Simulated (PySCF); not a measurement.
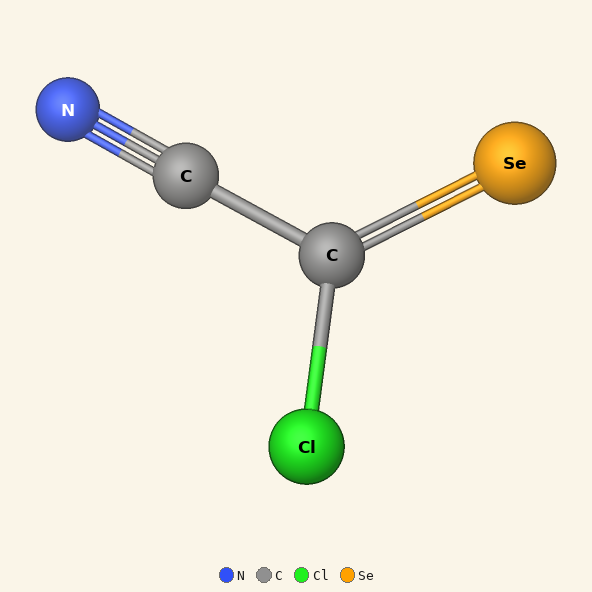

Rendered structure (ball-and-stick style).

The geometry was computed by an optimisation with PBE0-D3(BJ)/def2-SVP. No frequency run is at hand to confirm it as a minimum.

Which formula does it have?

Answer. C₂ClNSe, 5 atoms: 2 carbon, 1 chlorine, 1 nitrogen and 1 selenium.

Name functional groups in it.

Answer. Among them: nitrile, C–Cl bond.

How many bonds of each kind are drawn?

Answer. 1 C–N, 1 C–C, 1 C–Cl, 1 C–Se.

Timing: the PBE0-D3(BJ)/def2-SVP geometry optimisation behind this (5 atoms in its input) needed 18 s (wall time) on one thread (processor not recorded).
